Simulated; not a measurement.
# The band structure of honeycomb ZnS monolayer

Honeycomb ZnS monolayer, with a = 3.870 Å in the plane. These bands were taken from a PBE calculation by the program (a plane-wave cutoff of 420 eV and 12 × 12 × 1 k-points). Zero is the top of the valence band.

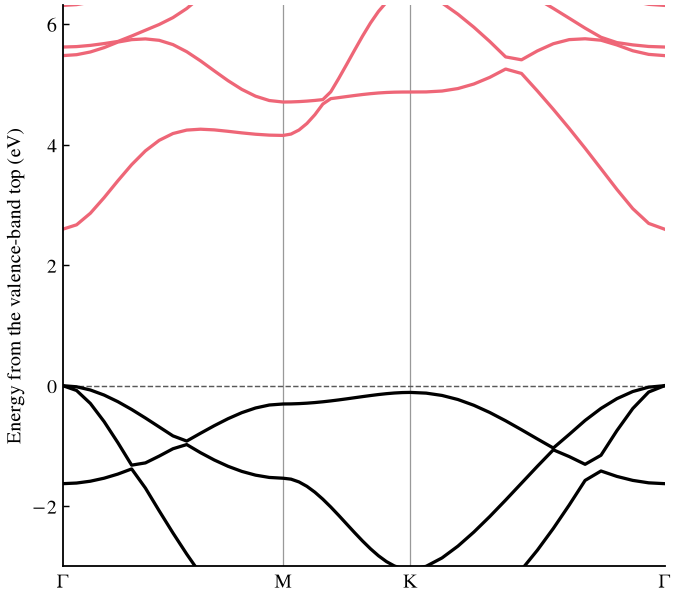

Both band edges lie at Γ on this path. The smallest gap on the path, 2.60 eV, is a vertical one to within 0.01 eV. PBE as a rule gives too small a gap, so the measured one is probably larger.

| point | highest filled (eV) | lowest empty (eV) | difference (eV) |
| --- | --- | --- | --- |
| Γ | 0.00 | 2.60 | 2.60 |
| M | −0.30 | 4.15 | 4.46 |
| K | −0.11 | 4.88 | 4.99 |

Measured cost: 3.6 s on 2 threads of Intel Xeon Platinum 8559C (Emerald Rapids), shared host (SCF, bands and DOS, PBE-D3(BJ), ZnS, 2 atoms, k-mesh 12×12×1, cutoff 420 eV).
